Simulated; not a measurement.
# Infrared spectrum of AlGaN₂ from first principles

AlGaN₂, tetragonal, space group P4̄m2 (No. 115), a = 3.113 Å and c = 21.954 Å. Zone-centre modes computed with LDA by linear response (a plane-wave cutoff of 420 eV and 8 × 8 × 2 k-points), at the computed lattice constants. Each line is drawn with a width of 8 cm⁻¹, chosen for the plot; the lines are those of transverse modes, and the longitudinal ones of polar modes lie higher.

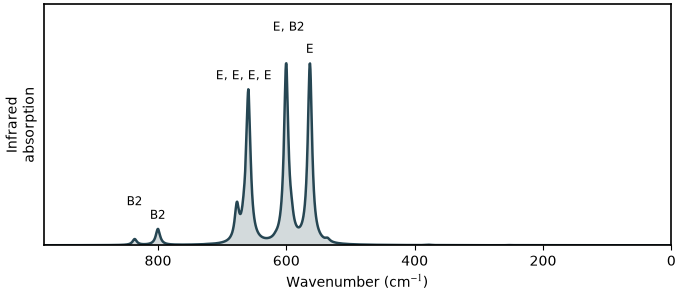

Of the 60 modes at the zone centre three are acoustic. The other 57 lie at 38 frequencies. The strongest infrared line is the E one at 563.3 cm⁻¹.

This is a hypothetical crystal: its structure was drawn up for calculations, not measured.

The run (DFPT phonons, LDA, AlGaN2, 20 atoms, k-mesh 8×8×2, cutoff 420 eV) took 14 min on 8 threads of Arm Neoverse V1, shared host.
